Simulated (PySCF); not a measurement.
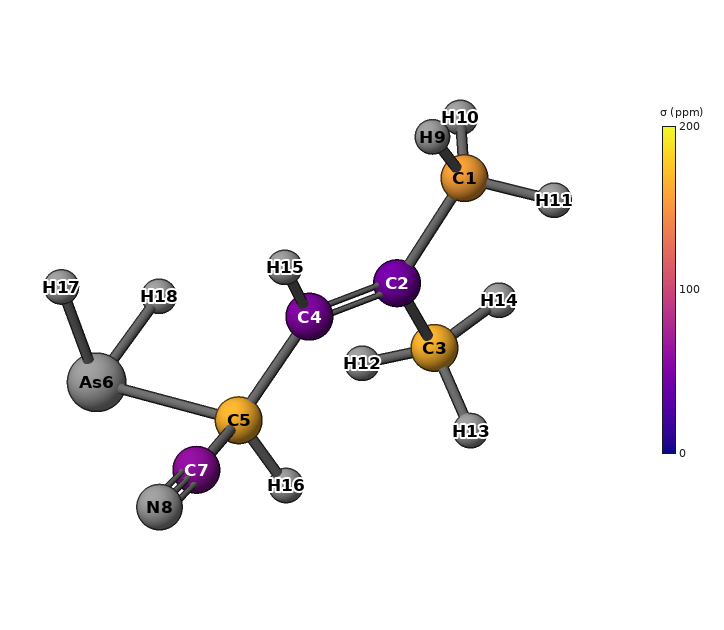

Atoms are coloured by their isotropic NMR shieldings (C only, the others grey). The geometry was computed by an optimisation with GFN2-xTB. No frequency run is at hand to confirm it as a minimum. Method: GIAO PBE0/pcSseg-1 NMR shielding, non-relativistic, gas phase (PySCF 2.14.0).

Give the isotropic NMR shieldings of the C atoms atom by atom.

```tsv
atom	σ (ppm)
C1	157.6
C2	47.3
C3	167.9
C4	53.5
C5	166.6
C7	62.4
```

The geometry is semi-empirical. Around As such bond lengths and angles can be off by a tenth of an ångström or more and by several degrees, and values that hang on the shape move with them.

Time and hardware: the PBE0/pcSseg-1 NMR shielding run behind this (18 atoms in its input) took 81 s of wall time on one thread of Arm Neoverse N1, with a peak memory of 0.95 GiB. The host was shared, so the time is rough.
